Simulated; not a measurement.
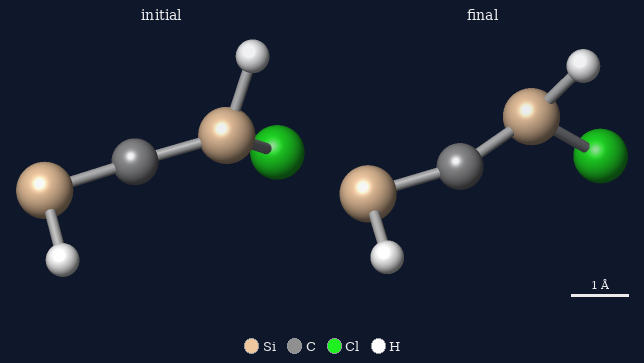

The structure of CH₂ClSi₂ (charge −1) before (left) and after (right) a relaxation, at one scale.

The picture is a ball-and-stick view, seen from a free direction.



These are results of an electronic-structure code, RKS PBE0-D4/def2-TZVPD, not measurements. (force threshold 0.005 eV/Å; at most 200 steps)

### Summarise the run.

The energy falls by 1.93 kcal/mol in 23 accepted moves (25 points after the start). The largest force component goes from 0.53 to 0.0048 eV/Å. The line search rejected the trial steps at points 17, 21 of the run, counted from 0. The largest move after the best rigid fit is that of a Si atom, 0.54 Å. By element the largest moves are Si 0.54 Å, H 0.27 Å, Cl 0.13 Å, C 0.12 Å. Some distances before and after: Cl–Si 2.199 → 2.121 Å, C–Si 1.725 → 1.685 Å, H–Si 1.511 → 1.486 Å, H–Si 1.562 → 1.550 Å. Bond angles that change, for instance: Si–C–Si 174.1° → 158.7°, C–Si–H 120.4° → 126.2°, C–Si–H 101.5° → 97.0°.

A run of the PBE0-D4/def2-TZVPD calculation behind this (6 atoms in its input) took 2.6 min of wall time on 2 threads of Arm Neoverse V2. Command: `dft run in.yaml --threads 2 --pin off --events-out ev --progress --plain --max-ram 4352MiB`. The host was shared, so the time is rough. The program was a development build.
